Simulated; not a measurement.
## Run report: B2P3, single-point calculation

B2P3 (disordered cell, 25 atoms in the cell), computed with DFT PBE, scalar-relativistic, plane waves, PAW, no spin polarisation.

It belongs to a series of runs on one base structure; here: last frame at 2880 K on a finer mesh. Figures and captions count atoms from 1; the log counts them from 0 in places.

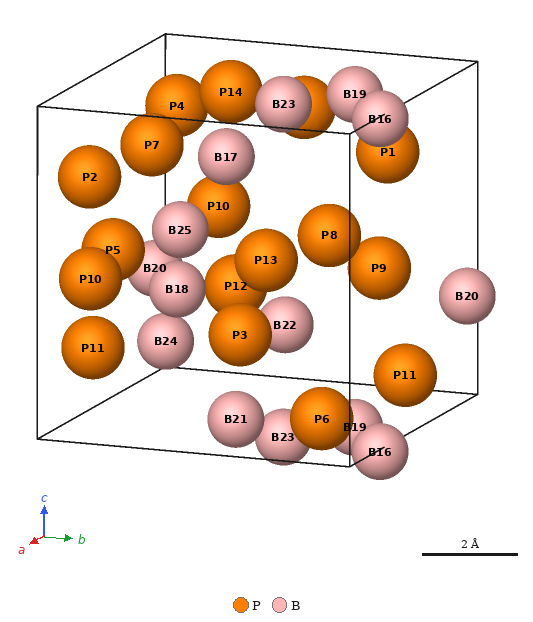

The structure (spheres-only view of the cell of the calculation, seen slightly off an axis; atoms are numbered from 1 in the order of the input).

### Input file
```yaml
crystal:
  lattice:
    - [7.014152, 0.070138, -0.004867]
    - [0.070138, 7.222698, 0.053961]
    - [-0.004867, 0.053961, 7.245327]
  atoms:
    - { symbol: P, position: [0.2688851784, 0.8220492465, 0.7726382826] }
    - { symbol: P, position: [0.6923067181, 0.0408248404, 0.7244112547] }
    - { symbol: P, position: [0.572577843, 0.4746349011, 0.2602721656] }
    - { symbol: P, position: [0.2510051742, 0.1398026299, 0.8508154928] }
    - { symbol: P, position: [0.5195228401, 0.0457761167, 0.4681972503] }
    - { symbol: P, position: [0.8995989863, 0.869519978, 0.1123900509] }
    - { symbol: P, position: [0.9205795748, 0.334321681, 0.895129529] }
    - { symbol: P, position: [0.59112066, 0.7675663867, 0.5867533132] }
    - { symbol: P, position: [0.1594027618, 0.7507704053, 0.3936236786] }
    - { symbol: P, position: [0.967045201, 0.1570335788, 0.4878795279] }
    - { symbol: P, position: [0.4899256168, 0.9692515751, 0.1615934561] }
    - { symbol: P, position: [0.240637779, 0.3242955615, 0.3222506042] }
    - { symbol: P, position: [0.8935421409, 0.6891526968, 0.5711978546] }
    - { symbol: P, position: [0.4774251993, 0.4054914949, 0.9641698538] }
    - { symbol: P, position: [0.1563479444, 0.5087137785, 0.8555885679] }
    - { symbol: B, position: [0.6645946902, 0.9602126317, 0.9696503556] }
    - { symbol: B, position: [0.7102230642, 0.4861995969, 0.8263022824] }
    - { symbol: B, position: [0.7327255226, 0.3383238703, 0.4207969336] }
    - { symbol: B, position: [0.4649421273, 0.79716045, 0.9854508954] }
    - { symbol: B, position: [0.0904493901, 0.0037944879, 0.3154597957] }
    - { symbol: B, position: [0.9432925245, 0.6125684885, 0.0981975382] }
    - { symbol: B, position: [0.0513329893, 0.404990057, 0.1709076628] }
    - { symbol: B, position: [0.6869442789, 0.6597156451, 0.99303874] }
    - { symbol: B, position: [0.2187901585, 0.0906773391, 0.1317225693] }
    - { symbol: B, position: [0.835559154, 0.3900360111, 0.6262642063] }
basis:
  ecutwfc: 420
kpoints:
  mp_grid: { grid: [3, 3, 3] }
hamiltonian:
  xc: pbe
scf:
  occupations: { method: fermi_dirac, width: 0.2482 }
output:
  forces: true
  stress: true
  eigenvalues: true
  populations: true
  write_density: true
  write_potential: true
  elf: true
  volumetric_format: npy
```

Run as:
```bash
dft run input.yaml --threads 2 --pin off --max-ram 5120MiB --backend cpu --events-out ev --progress --plain --runs-dir out
```

### Output
```
band count auto-derived: 83 (N_el = 105.0; filled up to band 53; 78 by the electrons, moments and atoms)
Engine: dft, x86_64-unknown-linux-gnu
Pseudopotentials: kind: paw
Pseudopotential: P, paw, valence charge 5, recommended cutoff 420 eV (normal), P.paw
Pseudopotential: B, paw, valence charge 3, recommended cutoff 420 eV (normal), B.paw
Functional definition: PBE
  parameter kappa = 0.804
  parameter beta = 0.06672455060314922
  exchange = pbe_x(kappa = kappa, mu = beta*pi^2/3)
  correlation = pbe_c(beta = beta)
Crystal: 25 atoms, lattice volume = 367.000 Å³
Basis set: ecut = 420 eV, 7151 PW (Γ), exchange–correlation on 96×100×100 points (8 copies of the dense FFT grid, shifted against one another)
Bands: 83, of which v1, the nominal top of the filled ones, is band 53 counted from 1 (52 counted from 0)
Symmetry: 1 space group operations
Space group: P1 (ITA 1), of the structure as read, at distance tolerance 7.2e-5 Å
k-points: 14 of 27 (time reversal used)
Non-local potential: P, projectors of the file, l = 0: 2, l = 1: 2, l = 2: 2
Non-local potential: B, projectors of the file, l = 0: 2, l = 1: 2, l = 2: 1
PAW form: soft (Blöchl's): semilocal exchange-correlation on the pseudo side does not see the compensation charge
PAW one-centre angular grid: P, 110 points (default); XC on 64 Gauss nodes
PAW one-centre angular grid: B, 110 points (default); XC on 64 Gauss nodes
Initial density: superposition of atomic densities (neutral atoms: chi_scale 0, normalization atom), corrected by the library's trained network
Initial wavefunctions: pseudopotential atomic-orbital guess
Functional: x = pbe(κ = 0.804, μ = 0.2195149727645171), c = pbe(β = 0.06672455060314922)
SCF iter   1: F=—  HF=-12877.676409 eV  |F-HF|=—  |Δ(HF+E_count)|=         —  Δρ=5.15e-3  dr2=1.74e-1  ethr=1.77e-3  ⟨swp⟩=8.9  Hψ=6553  notcnv=0
preconditioner: auto → Kerker (q_TF=auto, 2.215 Å⁻¹)  [metal: Δε(μ)=0.024 eV  Ē_g=9.303 eV  σ=0.248 eV  W_gap=0.02  n_scr=80 (ndim 8)  ℏωp=19.9 eV  f_vac=0.003  D(μ)=9.72/eV (n_scr^D=78)]
SCF iter   2: F=—  HF=-12877.660674 eV  |F-HF|=—  |Δ(HF+E_count)|=   1.57e-2  Δρ=2.84e-3  dr2=4.30e-2  ethr=1.66e-4  ⟨swp⟩=2.0  Hψ=1421  notcnv=0
SCF iter   3: F=—  HF=-12877.656704 eV  |F-HF|=—  |Δ(HF+E_count)|=   3.97e-3  Δρ=6.06e-4  dr2=2.96e-3  ethr=4.09e-5  ⟨swp⟩=2.6  Hψ=1767  notcnv=0
SCF iter   4: F=—  HF=-12877.656656 eV  |F-HF|=—  |Δ(HF+E_count)|=   4.82e-5  Δρ=2.40e-4  dr2=5.23e-4  ethr=2.82e-6  ⟨swp⟩=2.6  Hψ=1700  notcnv=0
SCF iter   5: F=—  HF=-12877.656688 eV  |F-HF|=—  |Δ(HF+E_count)|=   3.29e-5  Δρ=8.78e-5  dr2=7.93e-5  ethr=4.98e-7  ⟨swp⟩=2.1  Hψ=1669  notcnv=0
SCF iter   6: F=—  HF=-12877.656535 eV  |F-HF|=—  |Δ(HF+E_count)|=   1.53e-4  Δρ=3.20e-5  dr2=1.01e-5  ethr=7.55e-8  ⟨swp⟩=2.6  Hψ=1932  notcnv=0
SCF iter   7: F=—  HF=-12877.656538 eV  |F-HF|=—  |Δ(HF+E_count)|=   2.84e-6  Δρ=1.11e-5  dr2=1.24e-6  ethr=9.58e-9  ⟨swp⟩=2.6  Hψ=2058  notcnv=0
SCF iter   8: F=—  HF=-12877.656539 eV  |F-HF|=—  |Δ(HF+E_count)|=   3.60e-7  Δρ=4.52e-6  dr2=2.02e-7  ethr=1.18e-9  ⟨swp⟩=2.9  Hψ=2140  notcnv=0
SCF iter   9: F=-12877.656539 eV  HF=-12877.656539 eV  |F-HF|=6.25e-9  |Δ(HF+E_count)|=   9.85e-8  Δρ=1.54e-6  dr2=2.45e-8  ethr=9.52e-11  ⟨swp⟩=14.7  Hψ=10032  notcnv=0
SCF 1 converged in 9 iterations: F = -12877.656539 eV  dr2 = 2.45e-8
  greatest PAW one-centre occupation: 0.827 electrons in one spin orbital (limit 2), on the P atom at site 8 (counted from 0), in its partial waves of l = 0
SCF converged after 9 iterations
Free energy (F): -12877.656539 eV
Harris-Foulkes:  -12877.656539 eV  (|F-HF|=6.25e-9)
Internal energy: -12875.689545 eV  (E = F + TS)
E sigma→0 (E₀):  -12876.673042 eV
Entropy (-TS):   -1.966993 eV (-78.680 meV/atom)
Fermi energy:    7.350554 eV
--- Per-component energies (eV) ---
  E_band       = 131.147502
  E_kinetic    = 1504.641137
  E_local      = -1352.825825  (includes V_loc(G=0)·N_el)
  E_nonlocal   = 626.686670
  E_hartree    = 381.675348
  E_xc         = -1227.667638
  E_vxc        = -1272.499304  (∫ρ·V_xc dr)
  E_paw        = -9324.144981  (= ΣΔE_a)
  E_vpaw       = -138.208118  (= ΣTr[D̂ρ^β])
  E_aug_tail   = 0.000026  (compensation charges beyond the density's cutoff)
  E_ewald      = -3484.054284
  E_smearing   = -1.966993  (= −TS)
  E_closure    = -0.000000  (closes the sum)
  Σ components = -12877.656539   (vs F -12877.656539, Δ=0.00e0)
--- Forces (eV/Å), atoms counted from 1 ---
  atom   1  P      0.88490121     0.15782437     0.99517603
  atom   2  P      1.10015798    -0.00905893    -0.15619140
  atom   3  P     -0.60501606     0.53679138    -0.35089265
  atom   4  P     -0.54415187    -0.41368657     1.16408813
  atom   5  P     -0.21442978     0.35121718    -0.49591218
  atom   6  P      0.26989366     0.39691139    -0.11113504
  atom   7  P     -0.00889033    -2.47827689     0.28795241
  atom   8  P     -0.29127198     0.39592354    -0.10841175
  atom   9  P     -0.84381405    -0.03790039     0.88427296
  atom  10  P     -1.01180836     1.51322201     0.39921867
  atom  11  P     -2.27604666     1.79731941     1.39705439
  atom  12  P      0.44944663    -1.23643859     0.33354770
  atom  13  P      1.38304574    -1.69723129    -0.07912936
  atom  14  P      0.29194272    -0.12591438    -0.49067137
  atom  15  P      1.31232027     1.43048821     0.07646932
  atom  16  B      1.15134644    -1.56610876     0.40778500
  atom  17  B     -1.00486420     0.42851426     0.38178068
  atom  18  B      0.92523480    -1.43068816     0.29473880
  atom  19  B      0.86816571    -1.80223740    -1.37694531
  atom  20  B     -0.41993163    -1.30318219    -1.75349318
  atom  21  B      0.10069627    -0.26471408     0.15929628
  atom  22  B     -1.90124338     2.40026448    -1.64356702
  atom  23  B     -0.41624033     0.19974245     0.15835644
  atom  24  B      1.65268434     0.73837394     0.00217527
  atom  25  B     -0.85216811     2.01885223    -0.37558583
  max |Σ_I F_I| component: 4.10e-5 eV/Å
--- Stress (GPa, compression-positive) ---
       -2.600208      -0.977823      -1.290194
       -0.977823      -1.430456       0.668350
       -1.290194       0.668350      -1.314720
  P = ⅓ Tr σ = -1.7818 GPa (-17.818 kbar)
--- Band table (eV; the first three rows and the last of 14) ---
  k-point 0: bands = ["-7.8852", "-6.8691", "-6.2063", "-5.7083", "-5.3142", "-5.1593", "-4.8850", "-4.1605", "-4.1380", "-3.4699", "-3.2306", "-3.0009", "-2.7519", "-2.6746", "-1.7065", "-1.2664", "-0.7717", "-0.6678", "-0.1183", "0.4033", "0.5387", "0.7624", "1.4468", "1.7155", "1.7459", "1.9744", "2.1504", "2.5730", "2.9770", "3.0786", "3.3728", "3.5995", "3.6664", "3.7881", "4.0042", "4.1759", "4.4507", "4.5806", "4.7586", "5.0505", "5.3684", "5.4505", "5.5032", "5.6298", "5.8670", "5.9370", "6.1346", "6.1922", "6.5204", "6.5468", "6.6586", "6.8801", "7.0964", "7.3303", "7.4674", "7.6256", "7.9671", "8.0361", "8.2616", "8.7991", "9.0063", "9.3456", "9.6522", "9.7144", "9.8288", "9.9926", "10.1065", "10.3499", "10.4648", "10.6643", "10.9765", "11.1658", "11.2175", "11.5202", "11.8333", "12.1287", "12.2419", "12.4284", "12.6398", "12.7142", "13.0243", "13.2934", "13.3776"]
  k-point 1: bands = ["-7.7046", "-7.0262", "-6.5315", "-5.6363", "-5.2659", "-5.1051", "-4.7991", "-4.3540", "-3.8344", "-3.5471", "-3.1510", "-2.9795", "-2.7877", "-2.5446", "-1.8077", "-1.2393", "-0.9687", "-0.3988", "-0.0793", "0.0950", "0.7355", "1.0785", "1.2816", "1.5023", "1.8155", "2.1241", "2.3718", "2.7506", "2.8579", "3.1003", "3.3640", "3.4288", "3.7044", "3.7751", "3.9225", "3.9777", "4.2378", "4.3327", "4.6116", "4.7234", "5.0355", "5.1784", "5.3855", "5.5635", "5.7670", "5.9652", "6.1935", "6.2773", "6.3952", "6.7412", "6.8203", "6.9936", "7.2711", "7.4592", "7.5765", "7.8052", "8.0863", "8.2253", "8.4190", "8.8914", "9.0439", "9.3732", "9.5250", "9.7667", "9.9401", "10.0678", "10.4247", "10.5893", "10.6820", "10.8236", "11.1297", "11.1993", "11.4817", "11.7556", "11.8465", "12.1177", "12.2472", "12.4191", "12.5296", "12.8443", "13.0519", "13.2992", "13.3744"]
  k-point 2: bands = ["-7.6946", "-7.1815", "-6.1555", "-5.6634", "-5.3720", "-5.0456", "-4.8515", "-4.4751", "-4.0612", "-3.5902", "-3.4815", "-3.0177", "-2.5822", "-2.2202", "-1.5554", "-1.3300", "-0.6651", "-0.3429", "0.0379", "0.3398", "0.6223", "1.1096", "1.3183", "1.4610", "1.7041", "1.9608", "2.1732", "2.4706", "2.7155", "2.9694", "3.1795", "3.3062", "3.4667", "3.5557", "3.8796", "4.0507", "4.3238", "4.4047", "4.6247", "4.8257", "5.1190", "5.1734", "5.4697", "5.7395", "5.8011", "5.9260", "6.1942", "6.3298", "6.5526", "6.7974", "6.9518", "7.1146", "7.3591", "7.4983", "7.5495", "7.8582", "8.0467", "8.2743", "8.6725", "8.8500", "9.2931", "9.4184", "9.4758", "9.7081", "9.8763", "10.1452", "10.5079", "10.5513", "10.8663", "10.9087", "11.1029", "11.2065", "11.4040", "11.6099", "11.7853", "12.1195", "12.2208", "12.3122", "12.5586", "12.7424", "12.9127", "13.0940", "13.1966"]
  k-point 13: bands = ["-7.3523", "-7.0544", "-6.6297", "-6.0204", "-5.6719", "-5.2534", "-4.9486", "-4.4198", "-3.6392", "-3.4741", "-3.1123", "-2.6087", "-2.2563", "-2.0975", "-1.6723", "-0.9690", "-0.6853", "-0.4228", "-0.2067", "0.3035", "0.6624", "0.8306", "1.1412", "1.5570", "1.6734", "1.8210", "2.1140", "2.2398", "2.4474", "2.8455", "2.9667", "3.2554", "3.5041", "3.6907", "3.7928", "4.0175", "4.3127", "4.4878", "4.5255", "4.7431", "4.9603", "5.2031", "5.2849", "5.5707", "5.6754", "5.8672", "6.0739", "6.2369", "6.3710", "6.8267", "6.9972", "7.1748", "7.4030", "7.5913", "7.7859", "8.0412", "8.3328", "8.5975", "8.6704", "9.0071", "9.2458", "9.4757", "9.7575", "9.9133", "10.0813", "10.2866", "10.4400", "10.7205", "11.0274", "11.1236", "11.2762", "11.3990", "11.7170", "11.8188", "11.9658", "12.1751", "12.2274", "12.4752", "12.6755", "12.7185", "12.9090", "13.1607", "13.2966"]
--- Löwdin populations: 25 sites ---
  site symbol       q [e]
     0      P      4.8038
     1      P      4.6729
     2      P      4.6795
     3      P      4.8355
     4      P      4.8632
     5      P      4.4340
     6      P      4.4623
     7      P      4.7780
     8      P      4.7414
     9      P      4.5028
    10      P      4.4077
    11      P      4.6393
    12      P      4.7831
    13      P      4.5869
    14      P      4.7764
    15      B      3.4790
    16      B      3.4076
    17      B      3.3540
    18      B      3.3545
    19      B      3.4940
    20      B      3.2794
    21      B      3.3398
    22      B      3.1527
    23      B      3.3614
    24      B      3.3516
  spilling = 0.013898 (of n_electrons = 105.000000)
```

### File populations.tsv
```
# site	symbol	l	j	q
# orbitals = lowdin
# n_electrons = 105.000000
# spilling = 0.013898
0	P	0_3S	-	1.641834
0	P	1_3P	-	3.161957
1	P	0_3S	-	1.486916
1	P	1_3P	-	3.185999
2	P	0_3S	-	1.511571
2	P	1_3P	-	3.167908
3	P	0_3S	-	1.667496
3	P	1_3P	-	3.168000
4	P	0_3S	-	1.648820
4	P	1_3P	-	3.214355
5	P	0_3S	-	1.371634
5	P	1_3P	-	3.062399
6	P	0_3S	-	1.406757
6	P	1_3P	-	3.055582
7	P	0_3S	-	1.650410
7	P	1_3P	-	3.127545
8	P	0_3S	-	1.643374
8	P	1_3P	-	3.097988
9	P	0_3S	-	1.425797
9	P	1_3P	-	3.077042
10	P	0_3S	-	1.248446
10	P	1_3P	-	3.159224
11	P	0_3S	-	1.510865
11	P	1_3P	-	3.128421
12	P	0_3S	-	1.586788
12	P	1_3P	-	3.196350
13	P	0_3S	-	1.571110
13	P	1_3P	-	3.015762
14	P	0_3S	-	1.627157
14	P	1_3P	-	3.149219
15	B	0_2S	-	0.867261
15	B	1_2P	-	2.611787
16	B	0_2S	-	0.851668
16	B	1_2P	-	2.555888
17	B	0_2S	-	0.905919
17	B	1_2P	-	2.448091
18	B	0_2S	-	0.883451
18	B	1_2P	-	2.471028
19	B	0_2S	-	0.894045
19	B	1_2P	-	2.599943
20	B	0_2S	-	0.896236
20	B	1_2P	-	2.383202
21	B	0_2S	-	0.943359
21	B	1_2P	-	2.396415
22	B	0_2S	-	0.842334
22	B	1_2P	-	2.310413
23	B	0_2S	-	0.924943
23	B	1_2P	-	2.436409
24	B	0_2S	-	0.838392
24	B	1_2P	-	2.513174
```

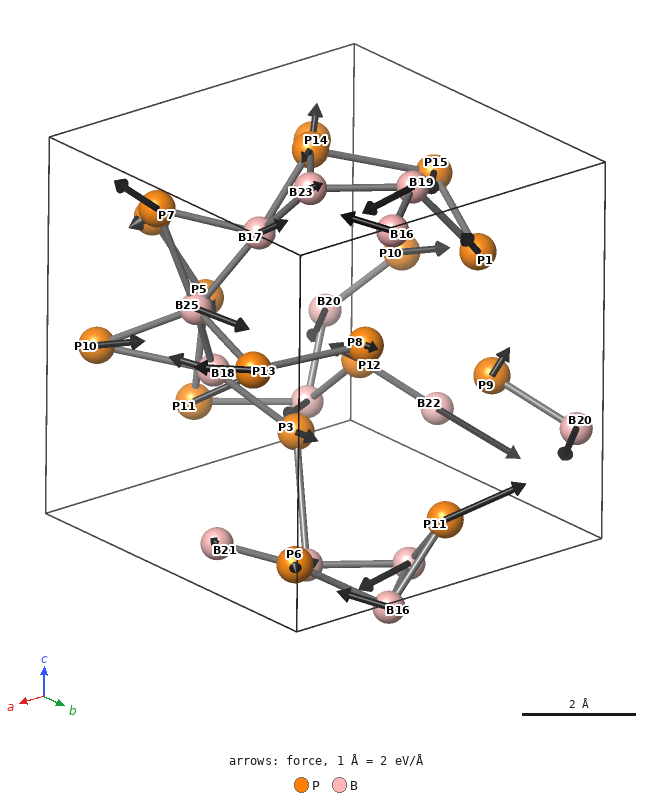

Forces on the atoms as black arrows (ball-and-stick view of the cell of the calculation, seen at an oblique angle; atoms are numbered from 1 in the order of the input). The largest act on B22 (3.48 eV/Å); P11 (3.22 eV/Å); P7 (2.49 eV/Å); B19 (2.43 eV/Å), among others. The geometry is not a stationary point of this energy.

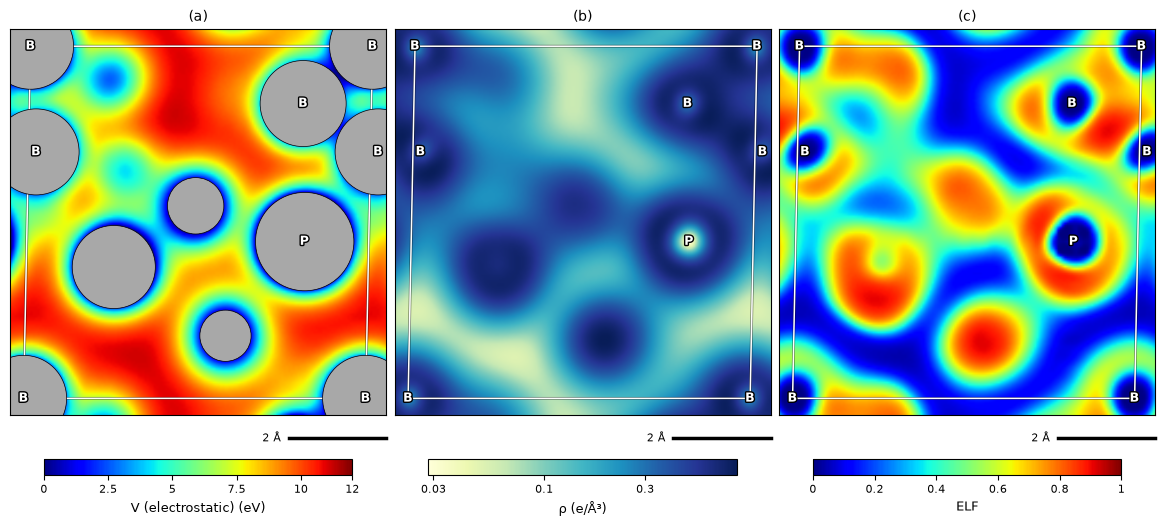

(a) electrostatic potential (local pseudopotential plus Hartree) felt by an electron; (b) valence charge density (pseudo); (c) ELF on the (001) plane of the calculation cell. Grey discs, where drawn, cover atomic cores. Atoms in the plane: P and B. B–B (1.83 Å): ρ is about 0.74 e/Å³ halfway; the ELF peaks at about 0.90 between the atoms (localised, shared-pair bonding). Away from the nuclei the density in this plane falls to 0.05 e/Å³ at its lowest. Outside the cores the potential energy rises away from the atoms and is highest about 1.8 Å from the nearest atoms; outside the discs it spans about 11 eV, and its zero is arbitrary. In a PAW calculation such maps are meaningful between the atoms, not at the nuclei.

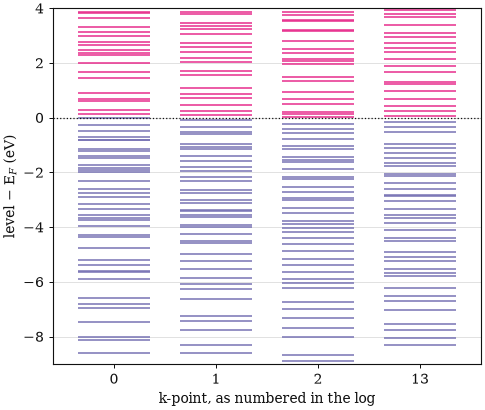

Kohn–Sham levels near the Fermi level (dotted) at the few k-points that the log prints; levels within 0.02 eV of each other stand side by side. The system is metallic on the full mesh.

### Results in brief

| quantity | value |
| --- | --- |
| outcome | converged |
| electrons treated | 105 |
| free energy | −12877.6565 eV |
| Fermi energy | 7.351 eV |
| gap on the k-point mesh | none (metallic) |
| pressure | −1.78 GPa |
| largest force (length of the vector) | 3.475 eV/Å |
| hardware | 2 threads of Intel Xeon @ 2.70GHz, 189 GiB of memory available, shared host |
| wall time | 51 s (CPU time 99 s) |
| peak memory | 0.83 GiB |
